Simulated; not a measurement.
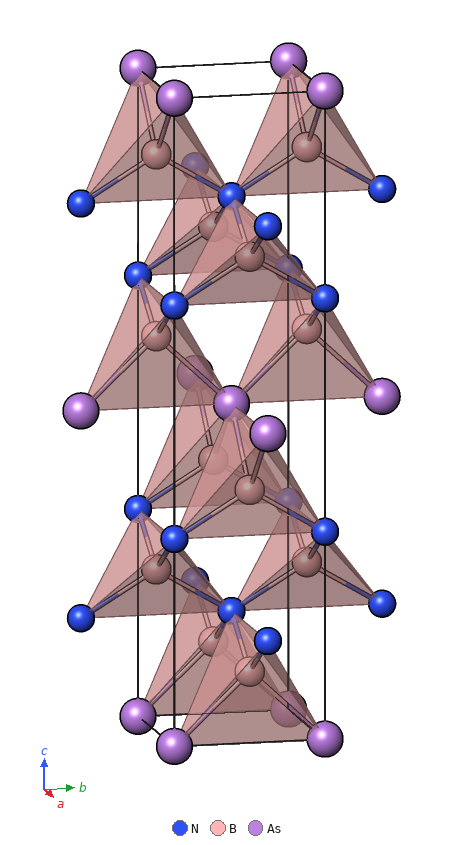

Structure drawing (polyhedral), viewed slightly off an axis. The edges of the conventional unit cell are marked. Some atoms of the next cells are drawn as well.

B$_{3}$AsN$_{2}$, space group I-4m2 (No. 119), a = 2.842 Å, b = 2.842 Å, c = 12.134 Å, α = 90.00°, β = 90.00°, γ = 90.00°. The starting point was a structure type filled with these elements by a generator (whether the compound takes this form wasn't checked). Earlier steps of the study, as a rule a relaxation of our own, may have changed the cell and positions, so they can lie some per cent off the listed ones. It was run through an electronic-structure code as a DFT input.

This one geometry was computed with an electronic-structure code (DFT, plane waves, PAW) at five levels of theory: PBE0, PBE, PBE with spin-orbit coupling, r2SCAN and HSE06. It was relaxed beforehand with r2SCAN.

Which level gives the highest pressure at this volume, and what does that say about its equilibrium volume?

Highest: PBE (3.1 GPa) and PBE with spin-orbit coupling (3.1 GPa), which points to the largest equilibrium volume. Lowest, with the smallest volume: PBE0 (-2.9 GPa) and HSE06 (-3.0 GPa). Levels within 0.5 GPa of each other can't be told apart.

How does the band gap change with the level of theory?

PBE with spin-orbit coupling: a gap of 0.88 eV, indirect; PBE: a gap of 0.88 eV, indirect; r2SCAN: a gap of 1.19 eV, indirect; HSE06: a gap of 1.70 eV, indirect; PBE0: a gap of 2.43 eV, indirect.

Collect the results in a table.

| level | cutoff (eV) | k-mesh of the run's cell | gap (eV) | pressure (GPa) |
| --- | --- | --- | --- | --- |
| PBE0 | 420 | 8×8×8 | 2.43 | -2.9 |
| PBE | 420 | 12×12×12 | 0.88 | 3.1 |
| PBE with spin-orbit coupling | 420 | 12×12×12 | 0.88 | 3.1 |
| r2SCAN | 500 | 12×12×12 | 1.19 | 0.0 |
| HSE06 | 420 | 8×8×8 | 1.70 | -3.0 |

Gaps are taken on the k-mesh, the band path or extra points of each run.

Timing: 5 timed runs behind this (inputs of 6 atoms) needed 10 s to 7.1 min of wall time each (median 31 s), on 4 threads of AMD EPYC 7R43 (Zen 3). Of these: PBE band structure, 10 s; r2SCAN single point, 21 s; PBE0 single point, 4.1 min; HSE06 single point, 7.1 min. Launch command: `dft run input.yaml --threads 4 --pin off --max-ram 6451MiB --backend cpu --events-out ev --progress --plain --runs-dir out`. The times give a sense of scale, and aren't a controlled comparison. The hosts were shared with other jobs. The program was a development build.
